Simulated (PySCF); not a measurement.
**Geometry relaxation of C$_{2}$H$_{5}$Ge$_{2}$NO**

C$_{2}$H$_{5}$Ge$_{2}$NO, computed with PBE0-D3(BJ)/def2-SVP geometry optimisation, gas phase (PySCF 2.14.0).

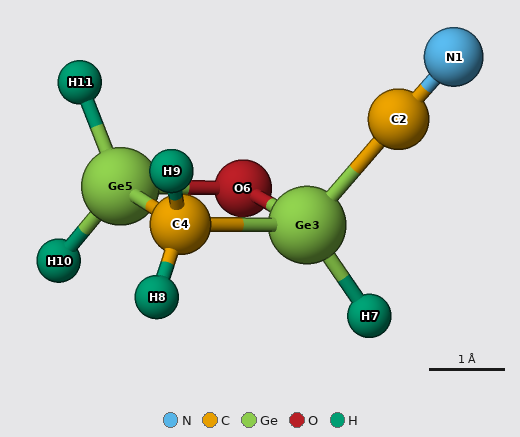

Fig. 1: The input geometry (ball-and-stick view, seen at a tilt; atoms are numbered from 1 in the order of the input). Sticks mark near contacts.

Input file:
```
{"job": {"xc": "PBE0", "basis": "def2-SVP", "d3": "d3bj", "grid": 1, "shake": 0.01, "kind": "geom"}, "charge": 0, "multiplicity": 1}
N      3.587450    -0.412780     0.073340
C      2.450030    -0.566880    -0.139800
Ge     0.549920    -0.864680    -0.452290
C     -0.634220    -0.290450     1.018810
Ge    -1.237670     1.137250    -0.263080
O     -0.061280     0.482470    -1.457390
H      0.433090    -2.170250    -1.202100
H     -1.418120    -1.011750     1.280320
H     -0.174290     0.057060     1.946590
H     -2.607780     1.047230    -0.866700
H     -0.849020     2.566940     0.046640
```

The first line tells a small driver script what to run in PySCF; the rest is the geometry in Å.

Machine: 1 CPU thread, shared host.

Launched with:
```bash
OMP_NUM_THREADS=1 python <driver script> task.json out
```

The program's output:
```
step   0  E = -4361.77317025  max force = 0.017998
step   1  E = -4361.77575901  max force = 0.008435
step   2  E = -4361.77628138  max force = 0.002692
step   3  E = -4361.77651914  max force = 0.002196
step   4  E = -4361.77657267  max force = 0.001539
step   5  E = -4361.77661181  max force = 0.000805
step   6  E = -4361.77663060  max force = 0.000608
step   7  E = -4361.77663665  max force = 0.000284
optimisation converged
```

Trajectory as extended XYZ (Å, eV, eV/Å), 8 frames, from step=0 to step=7:
```
11
Properties=species:S:1:pos:R:3:forces:R:3 step=0 energy=-118689.89347
N     3.5875   -0.4128    0.0733   -0.9255  -0.1030  -0.1898
C     2.4500   -0.5669   -0.1398    0.6521   0.0166   0.2866
Ge    0.5499   -0.8647   -0.4523    0.3925   0.5574   0.1066
C    -0.6342   -0.2904    1.0188   -0.3659   0.0974  -0.4662
Ge   -1.2377    1.1373   -0.2631    0.5988  -0.2083   0.3316
O    -0.0613    0.4825   -1.4574    0.2184  -0.1687  -0.3308
H     0.4331   -2.1702   -1.2021   -0.0791  -0.4490   0.0060
H    -1.4181   -1.0117    1.2803   -0.0682  -0.1289  -0.0356
H    -0.1743    0.0571    1.9466    0.2775   0.1071   0.0840
H    -2.6078    1.0472   -0.8667   -0.7392  -0.1163  -0.0710
H    -0.8490    2.5669    0.0466    0.0384   0.3957   0.2785
11
Properties=species:S:1:pos:R:3:forces:R:3 step=1 energy=-118689.96391
N     3.4789   -0.1937    0.2459    0.4162   0.0298   0.0698
C     2.4233   -0.5314   -0.0843   -0.4337  -0.0451   0.0051
Ge    0.5685   -0.8908   -0.4902    0.0900   0.0546  -0.2044
C    -0.6209   -0.3132    0.9612   -0.2140  -0.0190   0.0202
Ge   -1.2167    1.1173   -0.2836    0.1892   0.0219  -0.2928
O    -0.0371    0.4483   -1.5169   -0.2203   0.0611   0.1225
H     0.4558   -2.2526   -1.1950    0.0129   0.0537   0.1656
H    -1.4002   -1.0396    1.2334   -0.0089  -0.0110  -0.0171
H    -0.1268    0.0373    1.8783    0.0878  -0.0051  -0.0561
H    -2.6576    1.0241   -0.8416    0.1384  -0.0200   0.1429
H    -0.8282    2.5670    0.0762   -0.0577  -0.1208   0.0444
11
Properties=species:S:1:pos:R:3:forces:R:3 step=2 energy=-118689.97813
N     3.4902   -0.2170    0.2478    0.0060  -0.0853  -0.0437
C     2.4232   -0.5316   -0.0805   -0.0250   0.0971   0.0871
Ge    0.5687   -0.8798   -0.4968    0.0660   0.0682  -0.0900
C    -0.6241   -0.3092    0.9528   -0.1384  -0.0268   0.0349
Ge   -1.2163    1.1194   -0.2894    0.1330   0.0060  -0.1179
O    -0.0487    0.4539   -1.5248   -0.0813   0.0076   0.0215
H     0.4579   -2.2462   -1.1756    0.0090  -0.0448   0.0550
H    -1.4020   -1.0375    1.2250    0.0115   0.0010  -0.0122
H    -0.1194    0.0391    1.8646    0.0504  -0.0034  -0.0251
H    -2.6553    1.0214   -0.8207   -0.0227  -0.0211   0.0422
H    -0.8351    2.5604    0.0809   -0.0084   0.0014   0.0483
11
Properties=species:S:1:pos:R:3:forces:R:3 step=3 energy=-118689.98460
N     3.5020   -0.2483    0.2462   -0.0690  -0.0786  -0.0465
C     2.4229   -0.5280   -0.0759    0.0583   0.1129   0.0535
Ge    0.5701   -0.8672   -0.5042    0.0073  -0.0122  -0.0074
C    -0.6279   -0.3045    0.9448   -0.0186  -0.0069   0.0109
Ge   -1.2162    1.1236   -0.2959    0.0008   0.0279   0.0343
O    -0.0609    0.4589   -1.5355    0.0257  -0.0282  -0.0391
H     0.4646   -2.2468   -1.1554    0.0130  -0.0299  -0.0053
H    -1.4022   -1.0359    1.2172    0.0085   0.0017  -0.0036
H    -0.1105    0.0411    1.8505    0.0056  -0.0012   0.0023
H    -2.6626    1.0191   -0.7990   -0.0440  -0.0050  -0.0133
H    -0.8402    2.5609    0.0904    0.0124   0.0195   0.0141
11
Properties=species:S:1:pos:R:3:forces:R:3 step=4 energy=-118689.98605
N     3.5076   -0.2627    0.2402   -0.0223  -0.0477  -0.0228
C     2.4222   -0.5229   -0.0753    0.0197   0.0791   0.0197
Ge    0.5704   -0.8635   -0.5057   -0.0172  -0.0336   0.0103
C    -0.6295   -0.3029    0.9433    0.0236   0.0047  -0.0048
Ge   -1.2174    1.1259   -0.2968   -0.0354   0.0141   0.0465
O    -0.0658    0.4587   -1.5395    0.0241  -0.0207  -0.0257
H     0.4703   -2.2487   -1.1483    0.0137  -0.0068  -0.0124
H    -1.4018   -1.0358    1.2159    0.0007   0.0007  -0.0001
H    -0.1081    0.0420    1.8470   -0.0092  -0.0011   0.0082
H    -2.6683    1.0203   -0.7921   -0.0106   0.0039  -0.0156
H    -0.8407    2.5624    0.0948    0.0129   0.0072  -0.0033
11
Properties=species:S:1:pos:R:3:forces:R:3 step=5 energy=-118689.98712
N     3.5141   -0.2767    0.2282    0.0248  -0.0138  -0.0001
C     2.4211   -0.5145   -0.0769   -0.0226   0.0304  -0.0079
Ge    0.5699   -0.8614   -0.5053   -0.0238  -0.0290   0.0149
C    -0.6309   -0.3018    0.9438    0.0414   0.0104  -0.0111
Ge   -1.2199    1.1275   -0.2955   -0.0346  -0.0067   0.0273
O    -0.0714    0.4563   -1.5417    0.0014  -0.0057  -0.0009
H     0.4784   -2.2505   -1.1430    0.0110   0.0107  -0.0097
H    -1.4016   -1.0360    1.2169   -0.0055   0.0006   0.0010
H    -0.1080    0.0431    1.8468   -0.0156  -0.0017   0.0094
H    -2.6735    1.0235   -0.7875    0.0139   0.0089  -0.0100
H    -0.8391    2.5633    0.0977    0.0095  -0.0042  -0.0128
11
Properties=species:S:1:pos:R:3:forces:R:3 step=6 energy=-118689.98763
N     3.5192   -0.2850    0.2150    0.0296   0.0039   0.0062
C     2.4203   -0.5073   -0.0805   -0.0264  -0.0021  -0.0130
Ge    0.5688   -0.8609   -0.5036   -0.0131  -0.0089   0.0102
C    -0.6313   -0.3016    0.9461    0.0312   0.0090  -0.0062
Ge   -1.2223    1.1275   -0.2929   -0.0155  -0.0143   0.0034
O    -0.0769    0.4532   -1.5415   -0.0143   0.0013   0.0101
H     0.4849   -2.2509   -1.1407    0.0057   0.0111  -0.0043
H    -1.4017   -1.0360    1.2195   -0.0057   0.0005  -0.0010
H    -0.1095    0.0438    1.8496   -0.0121  -0.0020   0.0071
H    -2.6761    1.0272   -0.7855    0.0152   0.0076  -0.0020
H    -0.8364    2.5628    0.0979    0.0054  -0.0061  -0.0104
11
Properties=species:S:1:pos:R:3:forces:R:3 step=7 energy=-118689.98779
N     3.5221   -0.2877    0.2048    0.0111   0.0073   0.0028
C     2.4202   -0.5037   -0.0846   -0.0099  -0.0122  -0.0066
Ge    0.5678   -0.8612   -0.5020    0.0002   0.0053   0.0040
C    -0.6307   -0.3016    0.9486    0.0135   0.0060   0.0011
Ge   -1.2238    1.1268   -0.2904   -0.0010  -0.0082  -0.0069
O    -0.0814    0.4505   -1.5404   -0.0146  -0.0006   0.0063
H     0.4880   -2.2506   -1.1403    0.0011   0.0039  -0.0002
H    -1.4016   -1.0357    1.2221   -0.0026  -0.0003  -0.0037
H    -0.1108    0.0441    1.8529   -0.0055  -0.0018   0.0040
H    -2.6771    1.0301   -0.7837    0.0050   0.0036   0.0029
H    -0.8335    2.5617    0.0965    0.0028  -0.0028  -0.0036
```

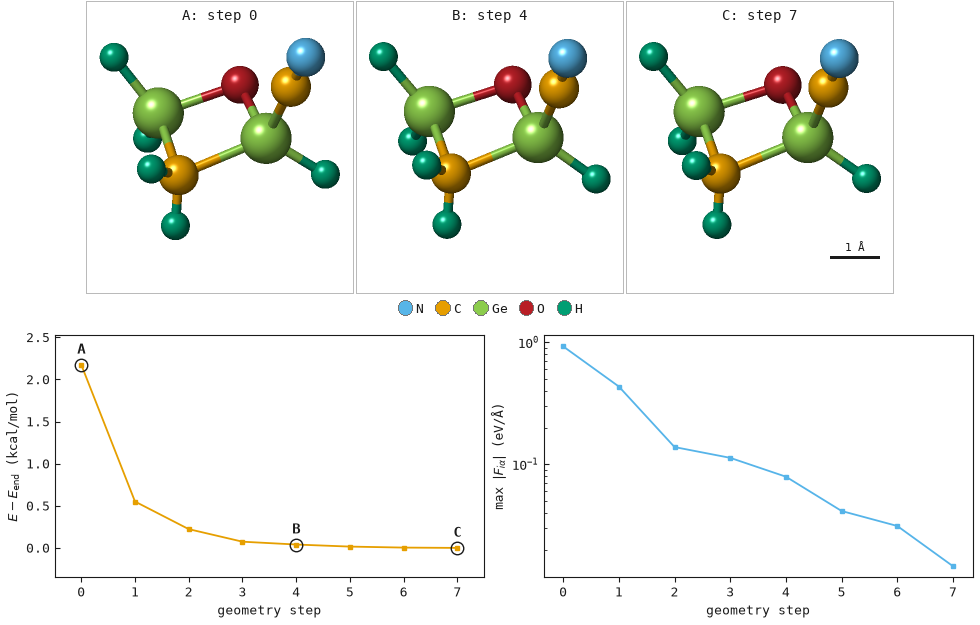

Fig. 2: Frames of the relaxation (ball-and-stick view, seen at a tilt) above the curves, on which the letters mark them (steps are counted from 0).

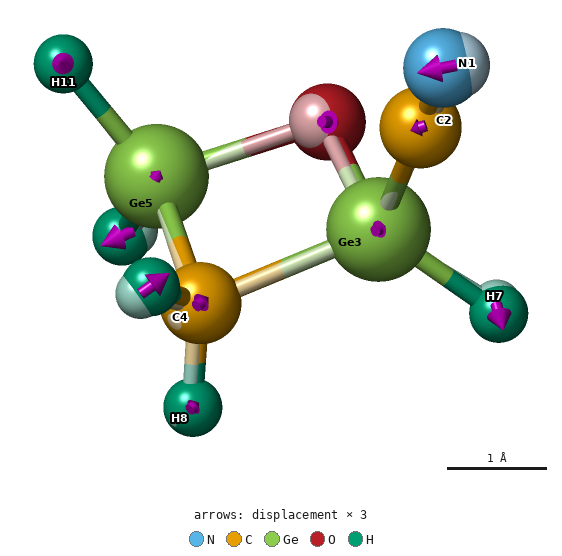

Fig. 3: Start (faint) and end (solid) with the displacements as pink arrows, magnified 3 times (ball-and-stick view, seen at a tilt). The two geometries are laid on each other by the best rigid fit. N1 moves most after the best rigid fit: 0.14 Å. By element the largest moves are N 0.14 Å, H 0.12 Å, O 0.09 Å, C 0.06 Å, Ge 0.05 Å. Distances before and after: Ge5–H10 1.500 → 1.538 Å, C4–Ge5 2.011 → 1.982 Å, Ge5–O6 1.800 → 1.823 Å, Ge5–H11 1.514 → 1.537 Å. Among the angles that change: Ge3–C4–H9 118.2° → 114.1°, O6–Ge3–H7 110.2° → 113.8°, C4–Ge5–H10 119.2° → 116.0°. Over 7 geometry steps the energy falls by 2.18 kcal/mol. The largest force component goes from 0.93 to 0.015 eV/Å. (Atoms are counted from 1 in the order of the input.)

Key numbers:

- outcome: converged
- total energy: −4361.776637 hartree
- dipole moment: 4.57 D
- point group: C1
- wall time: 91 s
- peak memory: 0.63 GiB

Hardware: one thread of Arm Neoverse V1. The machine was shared with other jobs.
